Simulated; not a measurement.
**CH5BrClGeN (SMILES N[CH2][GeH]([Cl])[Br]): density, localisation and related maps**

Input

```
crystal:
  periodic: [false, false, false]
  atoms:
    - { symbol: "N", position_ang: [-0.1579, 0.6613, 1.3393] }
    - { symbol: C, position_ang: [-0.6623, 0.4505, -0.0352] }
    - { symbol: Ge, position_ang: [0.3732, -0.9677, -0.847] }
    - { symbol: Cl, position_ang: [0.3354, -2.7421, 0.3825] }
    - { symbol: Br, position_ang: [2.6335, -0.308, -0.9922] }
    - { symbol: H, position_ang: [0.7448, 1.1535, 1.2765] }
    - { symbol: H, position_ang: [-0.8119, 1.4304, 1.7464] }
    - { symbol: H, position_ang: [-1.6834, 0.1501, -0.0272] }
    - { symbol: H, position_ang: [-0.5604, 1.3913, -0.608] }
    - { symbol: H, position_ang: [-0.1279, -1.2705, -2.232] }
basis:
  gaussian: { orbitals: def2-SVP }
hamiltonian:
  xc: pbe
  dispersion: d4
relax:
  f_tol: 0.015
  max_steps: 40
output:
  orbitals: {}
```

Launched as:

```sh
dft run input.yaml --threads 2 --pin off --max-ram 3072MiB --backend cpu --events-out ev --progress --plain --runs-dir out
```

The fields are those of the relaxed geometry.

Theory: RKS PBE-D4/def2-SVP.

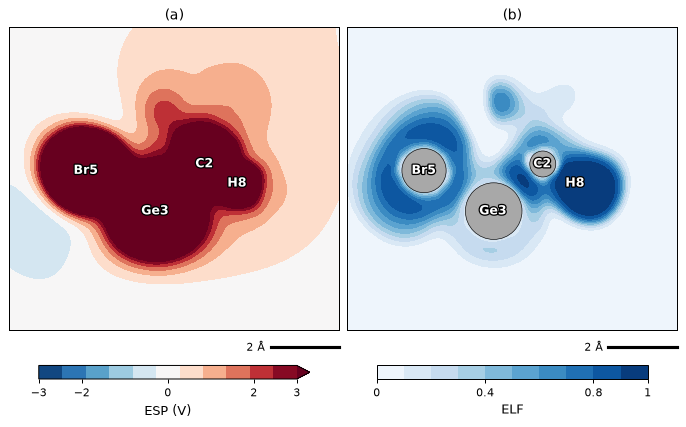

Figure 1. (a) molecular electrostatic potential; (b) electron localisation function on the plane of atoms C2, Ge3 and Br5. Grey discs cover the atomic cores in the ELF map.

Question: What does the map show?

Answer:
- Atoms in the plane: C, Ge, Br and H.
- C–Ge (1.97 Å): the ELF peaks at about 0.90 in the valence shell of C, 0.7 Å from its nucleus, and is about 0.75 at the midpoint.
- Ge–Br (2.34 Å): the ELF peaks at about 0.75 in the valence shell of Br, 1.0 Å from its nucleus, and is about 0.70 at the midpoint.
- C–H (1.11 Å): the ELF climbs to about 1 towards the hydrogen, as it does in any bond to H; a covalent bond by its length.
- The ELF also peaks beside Br5, away from the bonds: lone-pair regions.
- In this plane, outside the dense part of the molecule, the potential is most negative (−0.6 V) near Br5.

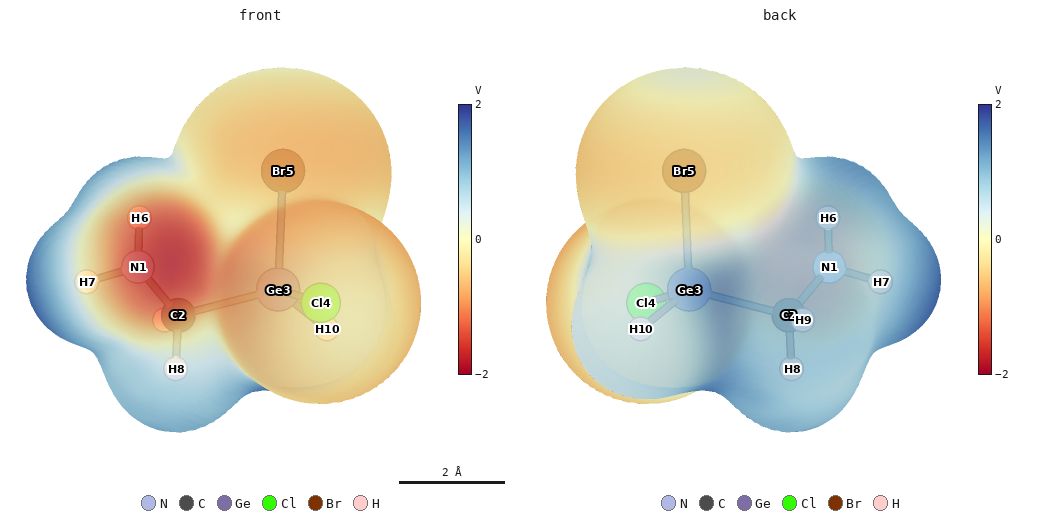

Figure 2. The molecular electrostatic potential painted on the density surface at 0.002 e/bohr³, seen from the front and from behind; red is negative and blue positive.

Question: Describe the electrostatic potential map.

Answer: The most negative region (about −1.6 V) lies over N1, the most positive (about +1.6 V) over H7. Br5 shows a σ-hole: about +0.2 V at the tip opposite its bond, against about −0.3 V on its flanks. N1 is a likely acceptor of a hydrogen bond.

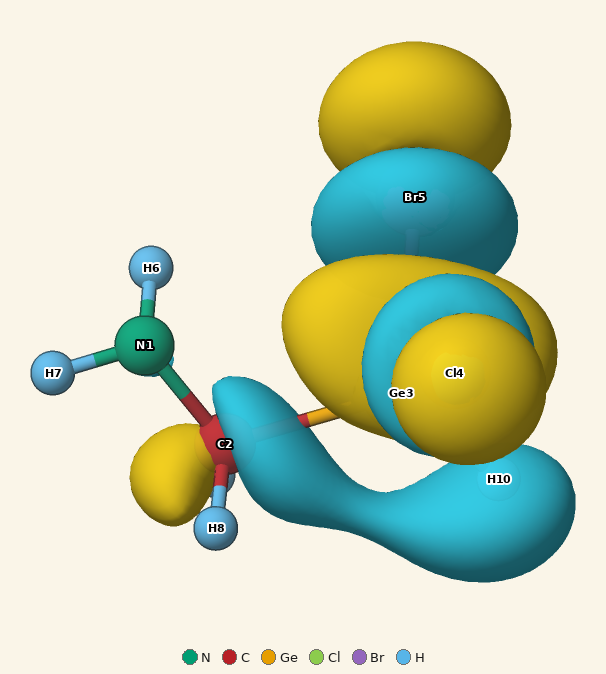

Figure 3. The LUMO at ±0.1 Å⁻³ᐟ² (yellow and cyan are the two phases), seen at a tilt.

Question: What is the character of this orbital?

Answer: By Hirshfeld shares it lies mainly on Ge3 (about 35 %), Br5 (about 30 %), Cl4 (about 20 %), H10 (about 5 %) and C2 (about 5 %). Its energy is −1.55 eV.

The PBE-D4/def2-SVP relaxation behind this (10 atoms in its input) took 38 s of wall time on 2 threads of Arm Neoverse V1, with a peak memory of 0.2 GiB. The host was shared, so the time is rough. The program was a development build.
